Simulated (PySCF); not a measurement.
**Spin–spin coupling calculation, with input and output: C2H10NPSi**

System: C2H10NPSi.
Method: PBE0/cc-pVDZ indirect spin-spin coupling, non-relativistic, gas phase (PySCF 2.14.0).

Some settings of this run were made unusual or wrong on purpose. The geometry comes from this level: GFN2-xTB. Figures and captions count atoms from 1; the log counts them from 0 in places.

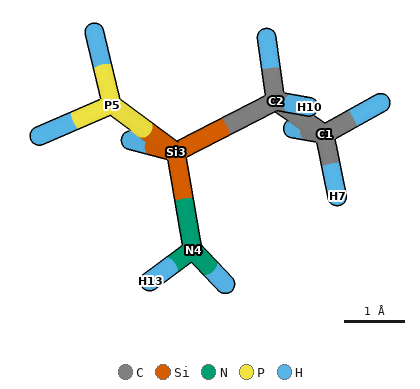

**Figure 1.** The structure (stick view, seen at a tilt; atoms are numbered from 1 in the order of the input).

### Input
```
{"job": {"kind": "j", "xc": "PBE0", "basis": "cc-pVDZ", "scf": {"damp": 2.0, "max_cycle": 90}}, "charge": 0, "multiplicity": 1}
C     -2.115177    -0.179597     0.095525
C     -0.971760     0.692044    -0.404379
Si     0.737597    -0.054087    -0.029071
N      0.882806    -1.532746    -0.900155
P      2.347377     1.235105    -0.922279
H     -2.038633    -0.335867     1.169031
H     -2.093133    -1.152212    -0.389730
H     -3.079095     0.282075    -0.112139
H     -1.051042     1.679533     0.053033
H     -1.076700     0.840145    -1.480064
H      0.876567    -0.188616     1.439996
H      0.215703    -2.272460    -0.756706
H      1.794244    -1.913301    -1.095745
H      3.365125     0.651633    -0.191739
H      2.201708     2.256340    -0.003147
```

The first line tells a small driver script what to run in PySCF; the rest is the geometry in Å.

Run on 1 CPU thread, shared host.

Launched with:
```bash
OMP_NUM_THREADS=1 python <driver script> task.json out
```

### What the program printed
```
damping 2.00 in the first 6 cycles
final grid: 110984 points
cycle   1  E = -767.3814433395  dE =  2.694e-01  |g| = 4.926e-01  |ddm| = 6.588e+00
cycle   2  E = -766.8069780007  dE =  5.745e-01  |g| = 1.637e+00  |ddm| = 2.050e+00
cycle   3  E = -757.3417308946  dE =  9.465e+00  |g| = 5.701e+00  |ddm| = 1.095e+01
cycle   4  E = -706.3219494583  dE =  5.102e+01  |g| = 1.006e+01  |ddm| = 3.893e+01
cycle   5  E = -379.9216903071  dE =  3.264e+02  |g| = 1.085e+01  |ddm| = 8.032e+01
cycle   6  E = -557.8936266985  dE = -1.780e+02  |g| = 9.367e+00  |ddm| = 1.951e+02
cycle   7  E = -410.2251216879  dE =  1.477e+02  |g| = 1.659e+01  |ddm| = 1.884e+02
cycle   8  E = -728.1053186429  dE = -3.179e+02  |g| = 8.487e+00  |ddm| = 9.040e+01
cycle   9  E = -750.6823006021  dE = -2.258e+01  |g| = 3.368e+00  |ddm| = 3.560e+01
cycle  10  E = -713.6686209045  dE =  3.701e+01  |g| = 7.969e+00  |ddm| = 3.093e+01
cycle  11  E = -749.3701717702  dE = -3.570e+01  |g| = 5.892e+00  |ddm| = 1.646e+01
cycle  12  E = -759.9186462266  dE = -1.055e+01  |g| = 3.520e+00  |ddm| = 6.981e+00
cycle  13  E = -766.9761863730  dE = -7.058e+00  |g| = 1.067e+00  |ddm| = 7.666e+00
cycle  14  E = -767.1878300702  dE = -2.116e-01  |g| = 7.523e-01  |ddm| = 2.752e+00
cycle  15  E = -767.3760444784  dE = -1.882e-01  |g| = 3.756e-01  |ddm| = 1.522e+00
cycle  16  E = -767.4268272908  dE = -5.078e-02  |g| = 2.148e-01  |ddm| = 1.015e+00
cycle  17  E = -767.4384393763  dE = -1.161e-02  |g| = 8.222e-02  |ddm| = 3.489e-01
cycle  18  E = -767.4410348581  dE = -2.595e-03  |g| = 1.417e-02  |ddm| = 2.516e-01
cycle  19  E = -767.4410948398  dE = -5.998e-05  |g| = 4.776e-03  |ddm| = 4.441e-02
cycle  20  E = -767.4411015635  dE = -6.724e-06  |g| = 1.098e-03  |ddm| = 1.117e-02
cycle  21  E = -767.4411018964  dE = -3.330e-07  |g| = 2.709e-04  |ddm| = 2.364e-03
cycle  22  E = -767.4411019182  dE = -2.182e-08  |g| = 6.621e-05  |ddm| = 6.117e-04
cycle  23  E = -767.4411019195  dE = -1.249e-09  |g| = 1.953e-05  |ddm| = 1.484e-04
cycle  24  E = -767.4411019196  dE = -1.062e-10  |g| = 4.265e-06  |ddm| = 4.699e-05
converged SCF energy = -767.4411019196

Indirect spin-spin couplings (Hz)
  i      j    bonds     total        FC       PSO       DSO        SD
  0 C    1 C    1     44.502    44.341    -0.027     0.187         -
  0 C    2 Si   2      1.863     1.689     0.106    -0.011     0.080
  0 C    3 N    3     -0.160    -0.163    -0.002    -0.002     0.006
  0 C    4 P    3      3.127     3.192    -0.087    -0.086     0.107
  0 C    5 H    1    128.244   126.673     0.884     0.687         -
  0 C    6 H    1    127.328   125.709     0.912     0.708         -
  0 C    7 H    1    132.369   130.856     0.867     0.646         -
  0 C    8 H    2     -3.645    -3.753     0.269    -0.161         -
  0 C    9 H    2     -3.286    -3.397     0.266    -0.155         -
  0 C   10 H    3      0.896     0.868     0.027    -0.000         -
  0 C   12 H    4     -0.248    -0.121     0.228    -0.355         -
  0 C   13 H    4      0.421     0.587     0.093    -0.259         -
  0 C   14 H    4     -0.244    -0.165     0.073    -0.153         -
  1 C    2 Si   1    -67.332   -67.607     1.655    -0.114    -1.266
  1 C    3 N    2     -2.791    -2.812     0.029     0.003    -0.011
  1 C    4 P    2      8.768     9.178    -0.346    -0.011    -0.053
  1 C    5 H    2     -2.072    -2.209     0.272    -0.136         -
  1 C    6 H    2     -1.889    -2.034     0.266    -0.121         -
  1 C    7 H    2     -2.441    -2.550     0.296    -0.187         -
  1 C    8 H    1    128.156   126.110     1.130     0.917         -
  1 C    9 H    1    131.250   129.301     1.022     0.927         -
  1 C   10 H    2      9.266     9.470    -0.082    -0.122         -
  1 C   11 H    3     -0.165    -0.141     0.019    -0.043         -
  1 C   12 H    3      4.048     4.296     0.228    -0.476         -
  1 C   13 H    3      4.369     4.681     0.040    -0.352         -
  1 C   14 H    3     -0.172    -0.189    -0.025     0.042         -
  2 Si   3 N    1     19.058    20.815    -2.054     0.042     0.255
  2 Si   4 P    1      3.218     5.562     5.498    -0.088    -7.754
  2 Si   5 H    3     -2.749    -2.789     0.055    -0.066     0.051
  2 Si   6 H    3     -1.789    -1.856     0.063    -0.042     0.047
  2 Si   7 H    3    -14.173   -14.174    -0.204     0.246    -0.041
  2 Si   8 H    2      4.082     4.065     0.163     0.023    -0.169
  2 Si   9 H    2      6.847     6.767     0.185     0.020    -0.125
  2 Si  10 H    1   -184.341  -184.608     0.949    -0.400    -0.282
  2 Si  11 H    2     -0.060    -0.721     0.433     0.313    -0.085
  2 Si  12 H    2     -0.805    -1.507     0.473     0.310    -0.080
  2 Si  13 H    2      8.096     7.972     0.227    -0.024    -0.079
  2 Si  14 H    2      6.383     6.322     0.176    -0.024    -0.091
  3 N    4 P    2    -14.049   -14.271     0.209     0.006     0.007
  3 N    7 H    4      0.277     0.243    -0.071     0.097     0.007
  3 N    8 H    3     -2.842    -2.977    -0.041     0.175     0.001
  3 N    9 H    3     -0.006     0.007     0.012    -0.013    -0.013
  3 N   10 H    2     -1.665    -1.810    -0.007     0.135     0.016
  3 N   11 H    1    -71.188   -67.789    -2.799    -0.348    -0.252
  3 N   12 H    1    -72.905   -69.520    -2.786    -0.348    -0.251
  3 N   13 H    3      0.494     0.500    -0.031     0.010     0.015
  3 N   14 H    3     -4.061    -4.236    -0.011     0.177     0.008
  4 P    5 H    4     -0.427    -0.274     0.114    -0.332     0.065
  4 P    6 H    4     -0.364    -0.182     0.090    -0.326     0.053
  4 P    7 H    4      1.959     2.114     0.186    -0.336    -0.005
  4 P    8 H    3     -0.904    -0.929     0.167    -0.011    -0.131
  4 P    9 H    3      1.391     1.469    -0.028     0.050    -0.100
  4 P   10 H    2     -1.655    -0.520    -0.591    -0.339    -0.205
  4 P   11 H    3     14.587    14.904     0.349    -0.721     0.054
  4 P   12 H    3      0.378     0.276     0.255     0.070    -0.223
  4 P   13 H    1    153.539   146.970     6.122     0.474    -0.028
  4 P   14 H    1    161.122   154.725     5.974     0.468    -0.045
  5 H    6 H    2    -11.281   -10.959     2.104    -2.426         -
  5 H    7 H    2    -11.553   -11.121     2.164    -2.596         -
  5 H    8 H    3      1.867     1.771     0.544    -0.448         -
  5 H    9 H    3     10.500    11.265     1.968    -2.733         -
  5 H   10 H    4      0.552    -0.043    -0.590     1.185         -
  5 H   12 H    5     -0.496     0.001     0.825    -1.321         -
  5 H   13 H    5     -0.543    -0.076     0.276    -0.744         -
  6 H    7 H    2    -11.412   -10.999     2.144    -2.557         -
  6 H    8 H    3     10.893    11.662     1.957    -2.726         -
  6 H    9 H    3      2.365     2.219     0.446    -0.301         -
  6 H   10 H    4     -0.278    -0.059     0.263    -0.483         -
  6 H   11 H    5      0.867    -0.010    -1.573     2.450         -
  6 H   12 H    5     -0.330    -0.032     0.787    -1.085         -
  6 H   13 H    5     -0.593    -0.035     0.364    -0.922         -
  6 H   14 H    5     -0.455     0.007     0.449    -0.911         -
  7 H    8 H    3      3.581     3.508     0.438    -0.364         -
  7 H    9 H    3      2.708     2.656     0.471    -0.419         -
  7 H   10 H    4     -0.679    -0.334     0.762    -1.108         -
  7 H   11 H    5     -0.191    -0.045     0.496    -0.642         -
  7 H   12 H    5     -0.705    -0.203     0.983    -1.485         -
  7 H   13 H    5     -0.267     0.268     0.516    -1.051         -
  7 H   14 H    5     -0.265    -0.063     0.399    -0.601         -
  8 H    9 H    2    -12.542   -12.639     1.922    -1.824         -
  8 H   10 H    3     -0.607    -0.532     0.120    -0.195         -
  8 H   11 H    4     -0.879    -0.199     0.910    -1.590         -
  8 H   12 H    4      0.231     1.159     1.045    -1.973         -
  8 H   13 H    4     -1.018    -0.203     0.344    -1.159         -
  8 H   14 H    4      0.690     0.138    -0.461     1.013         -
  9 H   10 H    3      3.389     4.699     0.930    -2.240         -
  9 H   12 H    4     -0.856    -0.328     0.829    -1.357         -
  9 H   13 H    4     -1.170    -0.156     0.436    -1.450         -
  9 H   14 H    4     -0.199    -0.017     0.163    -0.345         -
 10 H   11 H    3     -1.445    -0.885     0.471    -1.031         -
 10 H   12 H    3     -1.943    -1.175     0.664    -1.433         -
 10 H   13 H    3      2.566     2.309    -0.122     0.379         -
 10 H   14 H    3      0.760     0.562    -0.087     0.285         -
 11 H   12 H    2     -6.319    -6.542     4.845    -4.623         -
 11 H   13 H    4     -1.209    -0.631     0.864    -1.442         -
 11 H   14 H    4      1.060     2.130     0.811    -1.881         -
 12 H   13 H    4      0.446    -0.073    -0.461     0.980         -
 12 H   14 H    4     -1.171    -0.060     0.488    -1.599         -
 13 H   14 H    2    -13.143   -13.240     0.880    -0.783         -
```

### Outcome

| quantity | value |
| --- | --- |
| outcome | converged |
| total energy | −767.441102 hartree |
| HOMO | −6.94 eV |
| LUMO | 0.86 eV |
| dipole moment | 1.57 D |
| wall time | 29 s |
| peak memory | 0.73 GiB |

### What went wrong

Some settings of this run were drawn to be unusual or wrong. It converged; results that depend on the unusual settings are not reference values.

Hardware: one thread of Arm Neoverse V1. The machine was shared with other jobs.
